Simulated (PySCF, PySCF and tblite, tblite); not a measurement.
# C3H9BF2O2: a scan of pyramidal angle, part 4 of 4

PySCF and tblite. Atoms count from 0.

### Step 17. Couplings, coordinate held at 22.6: B3LYP/pcJ-1+6-31G*

The job: settings as JSON, then the geometry in Å.

```
{"job": {"kind": "j", "xc": "B3LYP", "basis": {"default": "6-31G*", "H": "pcJ-1", "F": "pcJ-1", "B": "pcJ-1"}, "nuclei": ["H", "F", "B"], "every": 2, "pop": false}, "charge": 0, "multiplicity": 1}
B     -1.243798     0.632280     0.899308
O     -0.571752    -0.732924     0.193902
C     -1.302163    -1.236966    -0.916877
C      0.815255    -0.819481     0.059512
O      1.330508    -0.083598    -1.023219
C      1.640422     1.225406    -0.781151
F      1.943288     1.785840    -1.955309
F      2.756294     1.307961    -0.013019
H     -2.254859     0.214382     1.345029
H     -0.447497     0.945883     1.718918
H     -1.391585     1.427172     0.027019
H     -1.009663    -2.272787    -1.105960
H     -1.129181    -0.635294    -1.812510
H     -2.351850    -1.184522    -0.639996
H      1.093446    -1.860966    -0.153150
H      1.248653    -0.490692     1.010020
H      0.846905     1.809287    -0.286434
```

What it wrote:

```text
coarse grid: 14272 points
cycle   1  E = -494.5460273814  dE =  1.024e+00  |g| = 9.585e-01  |ddm| = 3.340e+00
cycle   2  E = -494.3945773484  dE =  1.515e-01  |g| = 1.394e+00  |ddm| = 1.340e+00
cycle   3  E = -494.7089974629  dE = -3.144e-01  |g| = 7.266e-02  |ddm| = 7.942e-01
cycle   4  E = -494.7100272828  dE = -1.030e-03  |g| = 3.035e-02  |ddm| = 8.187e-02
cycle   5  E = -494.7102594263  dE = -2.321e-04  |g| = 6.898e-03  |ddm| = 2.802e-02
cycle   6  E = -494.7102664679  dE = -7.042e-06  |g| = 3.264e-03  |ddm| = 5.597e-03
cycle   7  E = -494.7102681825  dE = -1.715e-06  |g| = 4.304e-04  |ddm| = 1.888e-03
final grid: 138808 points
cycle   8  E = -494.6951697686  dE = -1.314e-04  |g| = 8.179e-03  |ddm| = 2.548e-02
cycle   9  E = -494.6951610015  dE =  8.767e-06  |g| = 1.111e-02  |ddm| = 1.093e-02
cycle  10  E = -494.6951821955  dE = -2.119e-05  |g| = 1.011e-03  |ddm| = 6.047e-03
cycle  11  E = -494.6951823664  dE = -1.709e-07  |g| = 4.546e-04  |ddm| = 1.143e-03
cycle  12  E = -494.6951824064  dE = -3.996e-08  |g| = 1.469e-04  |ddm| = 4.169e-04
cycle  13  E = -494.6951824102  dE = -3.848e-09  |g| = 2.499e-05  |ddm| = 1.075e-04
cycle  14  E = -494.6951824104  dE = -1.201e-10  |g| = 6.037e-06  |ddm| = 2.060e-05
converged SCF energy = -494.6951824104

Indirect spin-spin couplings (Hz)
  i      j    bonds     total        FC       PSO       DSO        SD
  0 B    6 F    5      0.492     0.487     0.214    -0.152    -0.057
  0 B    7 F    5      0.333     0.287     0.217    -0.078    -0.093
  0 B    8 H    1    120.256   120.191    -0.915     0.730     0.250
  0 B    9 H    1    116.316   116.246    -0.945     0.792     0.223
  0 B   10 H    1    117.097   117.020    -0.947     0.803     0.221
  0 B   11 H    3      2.270     2.437     0.417    -0.608     0.024
  0 B   12 H    3      0.163     0.220     0.061    -0.107    -0.011
  0 B   13 H    3      0.834     0.781    -0.104     0.174    -0.017
  0 B   14 H    3      2.231     2.409     0.399    -0.607     0.030
  0 B   15 H    3      1.038     0.989    -0.114     0.180    -0.017
  0 B   16 H    5     -0.363    -0.378    -0.578     0.682    -0.088
  6 F    7 F    2    141.353    45.279    30.130    -0.521    66.466
  6 F    8 H    6      1.187     1.228     0.754    -0.796     0.001
  6 F    9 H    6      1.172     1.232     0.463    -0.616     0.094
  6 F   10 H    6      1.222     0.974     0.247     0.089    -0.088
  6 F   12 H    6      0.500     0.082     0.171     0.330    -0.082
  6 F   14 H    4      0.802     0.941     1.210    -1.499     0.150
  6 F   15 H    4     -2.198    -1.259     0.668    -1.535    -0.071
  6 F   16 H    2     74.325    78.710    -0.368    -0.793    -3.224
  7 F    8 H    6      1.091     1.052     0.800    -0.732    -0.028
  7 F    9 H    6      0.269    -0.000     0.047     0.386    -0.164
  7 F   10 H    6      2.070     1.820     0.597    -0.377     0.030
  7 F   11 H    6     -0.155    -0.018     0.797    -0.966     0.032
  7 F   14 H    4      0.444     0.600     0.861    -0.854    -0.164
  7 F   15 H    4      1.355    -0.028     0.332     1.403    -0.353
  7 F   16 H    2     92.333    97.598    -1.216    -0.592    -3.457
  8 H    9 H    2     -8.840    -8.930     1.391    -1.301         -
  8 H   10 H    2     -7.187    -7.313     1.400    -1.274         -
  8 H   11 H    4     -0.211     0.174     0.825    -1.210         -
  8 H   12 H    4     -0.346    -0.107     0.678    -0.917         -
  8 H   14 H    4      0.727     1.093     1.057    -1.423         -
  8 H   15 H    4      0.327     0.408     0.591    -0.672         -
  8 H   16 H    6     -0.284    -0.420     0.274    -0.137         -
  9 H   10 H    2     -6.185    -6.336     1.290    -1.139         -
  9 H   11 H    4      2.283     2.689     1.220    -1.626         -
  9 H   12 H    4     -0.465    -0.213     0.956    -1.208         -
  9 H   13 H    4      0.584     0.740     1.011    -1.167         -
  9 H   14 H    4      0.187     0.621     0.893    -1.326         -
  9 H   16 H    6      0.189    -0.369    -1.817     2.375         -
 10 H   11 H    4     -0.342     0.145     1.097    -1.584         -
 10 H   13 H    4      0.694     0.592    -0.248     0.350         -
 10 H   14 H    4     -0.433     0.066     1.203    -1.701         -
 10 H   16 H    6     -0.497    -1.200    -2.414     3.117         -
 11 H   12 H    2    -10.180    -9.641     1.765    -2.304         -
 11 H   13 H    2    -13.451   -12.774     1.877    -2.554         -
 11 H   14 H    4      0.332    -0.272    -1.371     1.975         -
 11 H   15 H    4     -0.743    -0.178     1.093    -1.658         -
 11 H   16 H    6     -0.338     0.009     0.689    -1.036         -
 12 H   13 H    2    -13.256   -12.669     1.787    -2.374         -
 12 H   14 H    4      0.183     0.426     0.400    -0.644         -
 12 H   15 H    4     -1.308    -0.632     1.296    -1.972         -
 13 H   14 H    4     -0.472     0.086     1.143    -1.701         -
 13 H   15 H    4      0.643     1.244     1.388    -1.989         -
 14 H   15 H    2    -11.395   -11.040     1.335    -1.690         -
 14 H   16 H    4     -1.109    -0.442     1.290    -1.957         -
 15 H   16 H    4      0.170    -0.043    -0.802     1.015         -
```

Wall time 98 s (1 thread of Arm Neoverse N1, shared host); peak memory 1.1 GiB.

This run: HOMO -8.11 eV, LUMO 0.69 eV; dipole 4.06 D.

### Step 18. Couplings, coordinate held at -22.9: B3LYP/pcJ-1+6-31G*

The job: settings as JSON, then the geometry in Å.

```
{"job": {"kind": "j", "xc": "B3LYP", "basis": {"default": "6-31G*", "H": "pcJ-1", "F": "pcJ-1", "B": "pcJ-1"}, "nuclei": ["H", "F", "B"], "every": 2, "pop": false}, "charge": 0, "multiplicity": 1}
B     -1.463544     0.285450     1.236333
O     -0.555172    -0.163314    -0.097753
C     -1.224641    -0.890977    -1.119192
C      0.746781    -0.596177     0.159756
O      1.599573    -0.255075    -0.909572
C      1.873524     1.075185    -1.022600
F      2.249833     1.320270    -2.281505
F      2.919073     1.417159    -0.234463
H     -1.671691    -0.716839     1.836764
H     -0.749405     1.048621     1.793949
H     -2.419480     0.781933     0.752544
H     -1.469544    -1.901792    -0.779239
H     -0.591361    -0.938339    -2.007424
H     -2.142157    -0.349716    -1.336104
H      0.816522    -1.688602     0.241404
H      1.062554    -0.123616     1.095593
H      1.025952     1.736019    -0.763915
```

What it wrote:

```text
coarse grid: 14272 points
cycle   1  E = -494.5452093772  dE =  1.029e+00  |g| = 9.599e-01  |ddm| = 3.338e+00
cycle   2  E = -494.3949860232  dE =  1.502e-01  |g| = 1.394e+00  |ddm| = 1.335e+00
cycle   3  E = -494.7084930497  dE = -3.135e-01  |g| = 7.311e-02  |ddm| = 7.869e-01
cycle   4  E = -494.7095547181  dE = -1.062e-03  |g| = 2.964e-02  |ddm| = 8.081e-02
cycle   5  E = -494.7097847156  dE = -2.300e-04  |g| = 5.742e-03  |ddm| = 2.679e-02
cycle   6  E = -494.7097899778  dE = -5.262e-06  |g| = 2.767e-03  |ddm| = 4.749e-03
final grid: 138808 points
cycle   7  E = -494.6946063266  dE = -1.236e-04  |g| = 8.230e-03  |ddm| = 2.074e-02
cycle   8  E = -494.6945974050  dE =  8.922e-06  |g| = 1.134e-02  |ddm| = 1.081e-02
cycle   9  E = -494.6946180277  dE = -2.062e-05  |g| = 8.280e-04  |ddm| = 6.015e-03
cycle  10  E = -494.6946181327  dE = -1.050e-07  |g| = 3.507e-04  |ddm| = 7.633e-04
cycle  11  E = -494.6946181578  dE = -2.508e-08  |g| = 7.276e-05  |ddm| = 2.505e-04
cycle  12  E = -494.6946181587  dE = -8.828e-10  |g| = 1.918e-05  |ddm| = 5.591e-05
converged SCF energy = -494.6946181587

Indirect spin-spin couplings (Hz)
  i      j    bonds     total        FC       PSO       DSO        SD
  0 B    8 H    1    117.454   117.400    -0.886     0.712     0.227
  0 B    9 H    1    116.771   116.721    -0.909     0.735     0.224
  0 B   10 H    1    119.803   119.763    -0.912     0.709     0.243
  0 B   11 H    3      0.302     0.356     0.064    -0.108    -0.010
  0 B   12 H    3      2.539     2.707     0.413    -0.612     0.031
  0 B   13 H    3      0.724     0.701    -0.034     0.073    -0.016
  0 B   14 H    3     -0.044     0.043     0.172    -0.255    -0.004
  0 B   15 H    3      1.012     0.924    -0.200     0.311    -0.022
  6 F    7 F    2    137.476    52.560    18.885    -0.540    66.571
  6 F    8 H    6     -0.151    -0.001     0.733    -0.880    -0.003
  6 F    9 H    6      0.233     0.346     0.453    -0.609     0.044
  6 F   11 H    6     -0.154    -0.033     0.798    -0.880    -0.040
  6 F   12 H    6      0.551    -0.000     0.131     0.522    -0.101
  6 F   14 H    4      1.331     1.418     1.263    -1.553     0.203
  6 F   15 H    4     -1.722    -1.013     0.884    -1.562    -0.032
  6 F   16 H    2     72.199    76.603    -0.457    -0.734    -3.213
  7 F    9 H    6      0.258     0.049     0.086     0.210    -0.087
  7 F   10 H    6      0.175     0.157     0.622    -0.573    -0.030
  7 F   11 H    6     -0.239    -0.041     0.869    -1.088     0.022
  7 F   12 H    6     -0.201     0.011     0.662    -0.927     0.053
  7 F   13 H    6     -0.224    -0.035     0.809    -1.006     0.008
  7 F   14 H    4      0.198     0.205     1.194    -1.142    -0.059
  7 F   15 H    4      1.996     0.669     0.555     1.003    -0.231
  7 F   16 H    2     88.516    93.748    -1.229    -0.601    -3.401
  8 H    9 H    2     -6.814    -6.906     1.459    -1.367         -
  8 H   10 H    2     -7.165    -7.245     1.537    -1.456         -
  8 H   12 H    4     -0.814    -0.352     1.096    -1.558         -
  8 H   15 H    4      0.409     0.245    -0.327     0.490         -
  9 H   10 H    2     -8.650    -8.718     1.442    -1.375         -
  9 H   11 H    4     -0.504    -0.225     1.097    -1.376         -
  9 H   12 H    4      1.657     2.058     1.166    -1.567         -
  9 H   13 H    4      0.462     0.625     0.878    -1.041         -
  9 H   14 H    4     -0.521    -0.241     0.714    -0.993         -
  9 H   15 H    4     -0.376    -0.972    -1.794     2.389         -
  9 H   16 H    6      0.332     0.003    -1.190     1.519         -
 10 H   12 H    4      0.283     0.703     0.893    -1.314         -
 10 H   14 H    4     -0.163     0.148     1.120    -1.431         -
 10 H   15 H    4      0.223     0.318     0.869    -0.963         -
 10 H   16 H    6      0.155     0.015    -0.422     0.562         -
 11 H   12 H    2     -9.945    -9.387     1.767    -2.325         -
 11 H   13 H    2    -13.457   -12.836     1.837    -2.457         -
 11 H   14 H    4      0.504     0.078    -1.021     1.447         -
 11 H   15 H    4     -0.983    -0.471     1.027    -1.540         -
 11 H   16 H    6     -0.386    -0.023     0.738    -1.101         -
 12 H   13 H    2    -13.562   -12.930     1.795    -2.427         -
 12 H   14 H    4      0.578     0.539    -0.185     0.224         -
 12 H   15 H    4     -1.078    -0.374     1.335    -2.039         -
 13 H   14 H    4     -0.870    -0.256     1.284    -1.898         -
 13 H   15 H    4      0.945     1.565     1.431    -2.051         -
 14 H   15 H    2    -10.389   -10.045     1.343    -1.687         -
 14 H   16 H    4     -1.183    -0.506     1.268    -1.945         -
 15 H   16 H    4      0.314     0.074    -0.836     1.076         -
```

It took 95 s on 1 thread of Arm Neoverse N1, shared host; peak memory 1.1 GiB.

Key values: HOMO -8.13 eV, LUMO 0.62 eV; dipole 3.17 D.

### Step 19. The scan in numbers

The job: settings as JSON, then the geometry in Å.

```
{"job": {"smiles": "[BH3-][O+](C)COC(F)F", "charge": 0, "mult": 1, "motion": "pyramidal angle", "what": "onium", "atoms": [1], "drives": [{"terms": [["t", [3, 0, 2, 1], 0.3333333333333333], ["t", [0, 2, 3, 1], 0.3333333333333333], ["t", [2, 3, 0, 1], 0.3333333333333333]], "values": [-1.3, -1, -0.7, -0.35, 0, 0.35, 0.7, 1, 1.3], "scaled": true}], "study": "scan", "seed": 547, "jobs": [{"kind": "nmr", "xc": "PBE0", "basis": "pcSseg-1", "every": 1}, {"kind": "j", "xc": "B3LYP", "basis": {"default": "6-31G*", "H": "pcJ-1", "F": "pcJ-1", "B": "pcJ-1"}, "nuclei": ["H", "F", "B"], "every": 2}], "xc": "PBE0", "basis": "pcSseg-1", "kind": "scan"}, "charge": 0, "multiplicity": 1}
B     -1.513117     0.151557     1.278724
O     -0.575494    -0.000705    -0.117111
C     -1.223392    -0.786964    -1.114124
C      0.705813    -0.474816     0.196905
O      1.586978    -0.276649    -0.883743
C      1.949058     1.018351    -1.101380
F      2.388001     1.123815    -2.358852
F      2.981493     1.369948    -0.300317
H     -1.557672    -0.939833     1.744600
H     -0.905467     0.933138     1.927350
H     -2.542986     0.557908     0.869692
H     -1.466960    -1.778111    -0.723128
H     -0.576096    -0.876116    -1.988771
H     -2.141306    -0.266045    -1.375123
H      0.710604    -1.556143     0.380569
H      1.036918     0.061959     1.091783
H      1.136627     1.750736    -0.941148
```

What it wrote:

```text
coordinate    xTB      DFT (kcal/mol)
    37.60    2.366    4.304
    30.80    0.152    0.849
    22.60    0.159    0.000
    11.80    1.532    0.787
     0.30    2.723    1.876
   -11.70    2.287    1.741
   -22.90    0.783    0.776
   -31.50    0.000    0.793
   -38.60    1.246    3.082
```

Shieldings (ppm) of atoms that vary much, hydrogens weighed ten times:

```tsv
coordinate (°)	DFT energy (kcal/mol)	O1	O4	H16	F7	H8
37.6	4.30	277.2	205.2	24.35	269.7	28.17
30.8	0.85	278.2	202.2	24.20	273.5	28.30
22.6	0.00	283.4	196.0	24.17	275.8	28.25
11.8	0.79	292.7	191.9	24.41	277.0	28.12
0.3	1.88	301.1	191.3	24.76	277.5	27.93
-11.7	1.74	300.4	194.6	24.98	276.4	27.98
-22.9	0.78	295.4	195.9	25.16	276.1	28.38
-31.5	0.79	292.0	195.8	25.22	275.8	28.64
-38.6	3.08	289.4	193.4	25.24	275.4	28.65
```

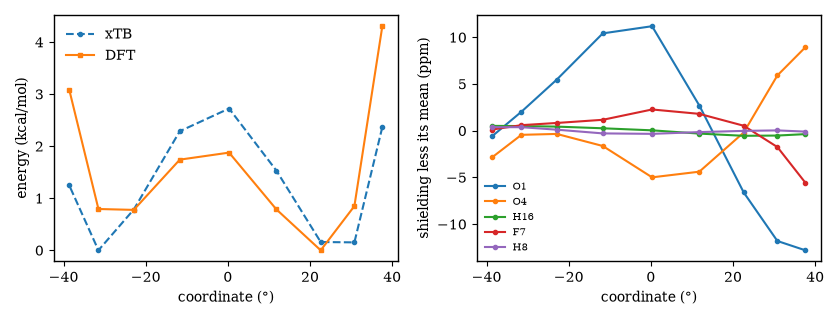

Energy and shieldings along the coordinate.

Couplings (Hz) that vary most:

```tsv
coordinate (°)	B0–H10	F7–H16	F6–F7	B0–H8	H9–H10	B0–H12
37.6	124.9	95.9	140.4	120.7	-5.3	0.8
22.6	117.1	92.3	141.4	120.3	-6.2	0.2
0.3	119.1	89.2	140.0	121.3	-7.3	0.3
-22.9	119.8	88.5	137.5	117.5	-8.7	2.5
-38.6	123.5	89.9	137.9	121.2	-8.7	3.0
```

### Step 20. Outcome

What follows sums up all 4 parts.

| quantity | value |
| --- | --- |
| energy range along the scan | DFT 4.30, xTB 2.72 kcal/mol |
| range of σ(O1) | 277.2 to 301.1 ppm |

What this shows: The coupling B0–H10 swings from 117.1 to 124.9 Hz along the coordinate. The DFT energy changes by 4.30 kcal/mol over the points computed, against kT of 0.59 kcal/mol at 298 K.
